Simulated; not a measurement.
## alpha-Ga2Se3 ferroelectric layer monolayer: dipole of the cell against applied field, fitted and tested on a withheld row

System: alpha-Ga2Se3 ferroelectric layer monolayer, 3 Se and 2 Ga in the cell. Cell as run: a = 3.791, b = 3.791, c = 24.342 Å, angles 90.0, 90.0, 120.0°, 5 atoms. From the study “Alpha-Ga2Se3 ferroelectric layer monolayer in a perpendicular field”.

Method: plane-wave DFT, PBE-D3(BJ), built-in PAW (set soft_1); response to a field along the normal, atoms held; PAW set soft_1. The program's warnings: xc potential rough in thin density. Semilocal functionals give gaps that are too small, and excitons are not included. Spin-orbit coupling is left out.

Computed values, one withheld:

```tsv
applied field (V/Å)	dipole of the cell (e·Å)
-0.05	-0.1075
0	?
0.05	-0.0509
0.1	-0.0226
0.2	0.0340
0.3	0.0907
```

Fit the rows given and predict the dipole of the cell at applied field = 0 V/Å.

**Law.** In a weak field the induced dipole is proportional to the field, so the points should lie on a straight line whose intercept is the permanent dipole. In symbols, p = c0 + c1 F, with dipole of the cell in e·Å.

**Fit.** Least squares on 5 rows: the means are 0.12 for F and -0.01126 for the value; the sums about the means are Sxx = 0.073 and Sxy = 0.041336. So c1 = Sxy/Sxx = 0.566247 and c0 = -0.01126 − c1 × 0.12 = -0.07921.

```tsv
applied field (V/Å)	computed	fit	computed − fit
-0.05	-0.1075	-0.10752	0.00002
0.05	-0.0509	-0.05090	0.00000
0.1	-0.0226	-0.02259	-0.00001
0.2	0.0340	0.03404	-0.00004
0.3	0.0907	0.09066	0.00004
```

The slope, 0.566 e Å²/V, is the response of the cell; times 14.40 eV Å it is a polarisability volume α of 8.15 Å³. Over the cell's area of 12.45 Å², 4πα/A = 8.23 Å, which in a slab model is d (1 − 1/ε).

**Prediction.** At applied field = 0 V/Å the law predicts -0.07921 e·Å. The computed value is -0.0792 e·Å, within one unit of its last digit of the prediction. The row lies between fitted rows, so this is an interpolation. The miss is of the size of the rounding of the printed values.

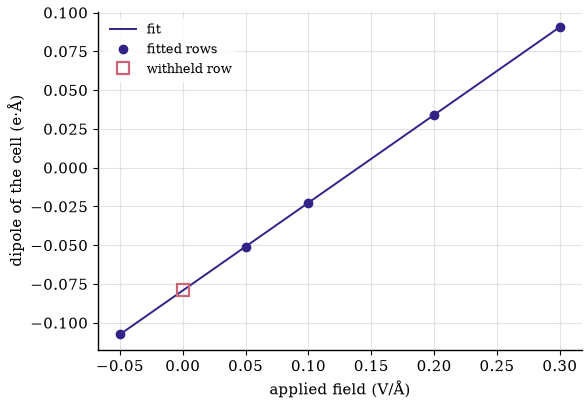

The rows, the fitted law and the withheld row.

Wall times in the study that this comes from, which may hold more runs than are used here (PBE-D3(BJ), Ga2Se3, 5 atoms, k-mesh 12×12×1, cutoff 420 eV), all on 4 threads of AMD EPYC 7R13 (Zen 3), shared host:

| run | runs | wall time |
| --- | --- | --- |
| SCF, bands and DOS | 2 | 26 to 28 s each |
| SCF and bands | 4 | 13 to 14 s each |

[Logs are printed without paths, hosts, clocks, repeated set-up lines and the standing remarks that a program may print on its own settings, such as how far it seeks lower states.]

[Hosts, paths, dates, database ids (printed as entryN), source tags and the programs' standing remarks are cut or masked in the printed files.]

[Maps of the electrostatic potential energy from the program leave out the sawtooth potential of an applied field or a dipole correction, so their vacuum need not be flat; planar profiles and work functions include it.]
